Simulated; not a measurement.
# Calculations on N

Part 1: Relaxation

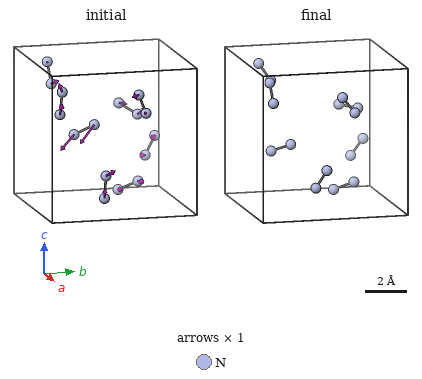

The structure of an amorphous cell of composition N before (left) and after (right) a relaxation, at one scale. The purple arrows give the displacements, at their true length.

A ball-and-stick model of the cell of the calculation, seen slightly off an axis.

The cell holds 8 N2. The run prepares the start of a later molecular dynamics calculation, from a guessed geometry.

Method: DFT PBE, scalar-relativistic, plane waves, PAW.

Input
```yaml
accuracy: low
crystal:
  lattice:
    - [7.474581, 0.0, 0.0]
    - [0.0, 7.474581, 0.0]
    - [0.0, 0.0, 7.474581]
  atoms:
    - { symbol: "N", position: [0.2083228, 0.2020974, 0.7802371] }
    - { symbol: "N", position: [0.1957356, 0.1785247, 0.9290329] }
    - { symbol: "N", position: [0.4535087, 0.4350468, 0.5384071] }
    - { symbol: "N", position: [0.4477744, 0.2970376, 0.4769672] }
    - { symbol: "N", position: [0.8284615, 0.6440659, 0.8045186] }
    - { symbol: "N", position: [0.7929594, 0.7027212, 0.6697839] }
    - { symbol: "N", position: [0.332972, 0.7685978, 0.1122018] }
    - { symbol: "N", position: [0.3505595, 0.6258944, 0.0655038] }
    - { symbol: "N", position: [0.2237611, 0.6644975, 0.6285278] }
    - { symbol: "N", position: [0.308898, 0.7710436, 0.5633056] }
    - { symbol: "N", position: [0.0279892, 0.9640762, 0.3512828] }
    - { symbol: "N", position: [0.0003806, 0.9054465, 0.2147009] }
    - { symbol: "N", position: [0.6589488, 0.1598068, 0.8155575] }
    - { symbol: "N", position: [0.69267, 0.1346736, 0.6703491] }
    - { symbol: "N", position: [0.8933074, 0.3998507, 0.2789307] }
    - { symbol: "N", position: [0.910835, 0.3844098, 0.1295699] }
basis:
  ecutwfc: 420.0
kpoints:
  mp_grid: { grid: [1, 1, 1] }
hamiltonian:
  xc: pbe
scf:
  occupations: { method: fermi_dirac, width: 0.05 }
  lower_state_search: "off"
relax:
  f_tol: 0.3
  max_steps: 15
  adjacent_minimum: "off"
```

Launched with:
```bash
dft run input.yaml --threads 1 --pin off --max-ram 3072MiB --backend cpu --events-out ev --progress --plain --runs-dir out
```

Question: Describe what moved and what it gained.

Answer: After 10 accepted moves (13 points after the start) the energy has fallen by 63.2 meV per atom. The largest force component goes from 3.8 to 0.18 eV/Å. The line search rejected the trial steps at points 7, 9 of the run, counted from 0. 1 step only repeated the SCF at the same geometry. The forces were under the threshold at step 5 (counted from 0), but the run went on from there. The atom that moves furthest is N3 (1.23 Å roughly along [0 −1 −1]). The lattice vectors keep their values. Among the contacts that change: N11–N12 1.130 → 1.102 Å.

Limits of the set-up: the program's low-accuracy preset was used; the periodic images lie only 7.5 Å apart, so the values are limited by the cell's size.

Part 2: Dynamics

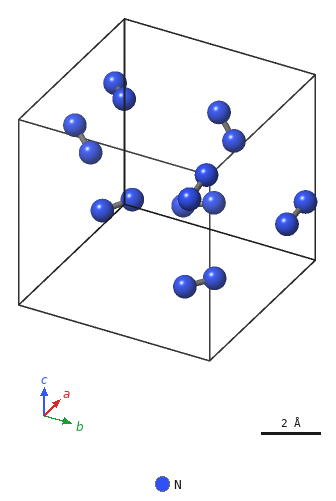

Starting frame of a dynamics run of a periodic cell with 8 N2 at 0.891 g/cm³. Style: ball-and-stick. Shown: the simulation cell, from a free direction.

Level of theory: DFT PBE, scalar-relativistic, plane waves, PAW.

Input
```yaml
accuracy: low
crystal:
  lattice:
    - [7.474581, 0.0, 0.0]
    - [0.0, 7.474581, 0.0]
    - [0.0, 0.0, 7.474581]
  atoms:
    - { symbol: "N", position: [0.18724924, 0.26689225, 0.79523364] }
    - { symbol: "N", position: [0.1909847, 0.18259669, 0.91622831] }
    - { symbol: "N", position: [0.46452576, 0.33168872, 0.41109192] }
    - { symbol: "N", position: [0.39013889, 0.21608495, 0.35755373] }
    - { symbol: "N", position: [0.79555245, 0.60212987, 0.78264331] }
    - { symbol: "N", position: [0.7726728, 0.69319294, 0.66901089] }
    - { symbol: "N", position: [0.44724216, 0.77210185, 0.12873228] }
    - { symbol: "N", position: [0.39479149, 0.64555087, 0.0737999] }
    - { symbol: "N", position: [0.23831438, 0.72315834, 0.61920148] }
    - { symbol: "N", position: [0.34315132, 0.8264129, 0.60868001] }
    - { symbol: "N", position: [-0.03794829, 0.96284015, 0.31825449] }
    - { symbol: "N", position: [-0.07863491, 0.88843012, 0.19766128] }
    - { symbol: "N", position: [0.65202914, 0.13708505, 0.87895334] }
    - { symbol: "N", position: [0.72843595, 0.14262995, 0.75298358] }
    - { symbol: "N", position: [0.94142855, 0.45578641, 0.32197176] }
    - { symbol: "N", position: [0.89715035, 0.39120944, 0.19687678] }
basis:
  ecutwfc: 420.0
kpoints:
  mp_grid: { grid: [1, 1, 1] }
hamiltonian:
  xc: pbe
scf:
  occupations: { method: fermi_dirac, width: 0.05 }
  lower_state_search: "off"
md:
  timestep: 1
  n_steps: 300
  ensemble: nvt_langevin
  temperature: 1000.0
  initial_velocities: maxwell_boltzmann
  seed: 368880
  friction: 0.02
```

Command:
```bash
dft run input.yaml --threads 1 --pin off --max-ram 3072MiB --backend cpu --events-out ev --progress --plain --runs-dir out
```

**What does the trajectory do?**

The mean temperature in the second half is 923 K (standard deviation 139 K). The potential energy still changes at the end, so equilibrium isn't shown. The potential energy in the second half lies on average 59.1 meV per atom above the first frame. Root-mean-square distances from the starting positions over the second half, with the common drift of all atoms taken out: N 1.02 Å. The molecules turn and drift from their places.

Along the run (each row but the first and the last is the mean over the interval that it begins):

```tsv
time (fs)	potential energy (meV/atom)	T (K)
0.0	0.0	938
50.0	42.6	1052
100.0	41.0	1116
150.0	48.1	990
200.0	53.5	953
250.0	75.0	825
300.0	85.1	919
```

The paths of the atoms:

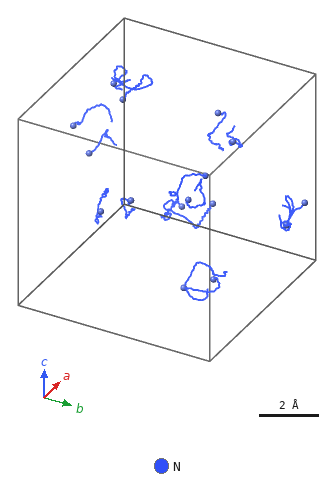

Limits of the set-up: the program's low-accuracy preset was used; the periodic images lie only 7.5 Å apart, so the values are limited by the cell's size.

The run took 8.2 min on 1 thread of Arm Neoverse V2, on a shared host, peak memory 0.39 GiB.

Part 3: Energy conservation

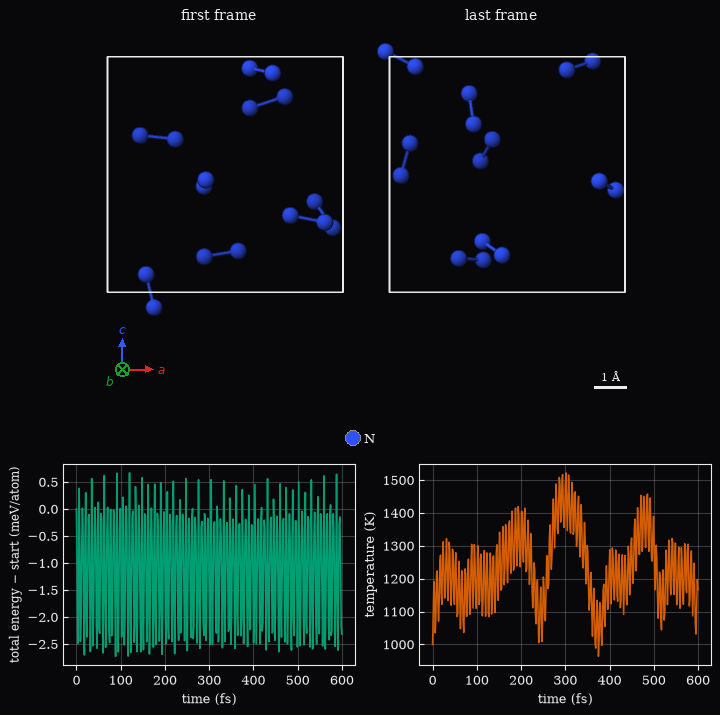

Molecular dynamics of a periodic cell with 8 N2 at 0.891 g/cm³, 600 fs long. It starts from the last geometry of an earlier run, with fresh velocities. The picture is a ball-and-stick view of the simulation cell, seen along the b axis.

The calculation used DFT PBE, scalar-relativistic, plane waves, PAW. Set-up: plane-wave cutoff 420 eV; k-point mesh 1 × 1 × 1; Fermi-Dirac smearing 0.05 eV; low-accuracy preset; constant energy (NVE); velocities drawn for 1000 K; time step 1.5 fs.

> Check the integration.

The total energy stays between −2.7 and 0.67 meV per atom of its start. A straight-line fit has a slope that amounts to −0.019 meV per atom over 600 fs (under 0.1 % of the mean kinetic energy), and the ripple about it is 7.2 % of the kinetic energy's fluctuation. That is tolerable for a short run, though not tight (an offset or drift over 2 % of the kinetic energy, or a ripple over 7 %). Over the second half the temperature averages 1238 K (spread ±118 K). The potential energy in the second half lies on average 30.0 meV per atom below the first frame.

Limits of the set-up: the program's low-accuracy preset was used; the periodic images lie only 7.5 Å apart, so the values are limited by the cell's size.

The run took 11 min on 1 thread of Arm Neoverse V2 (shared host), peak memory 0.39 GiB.
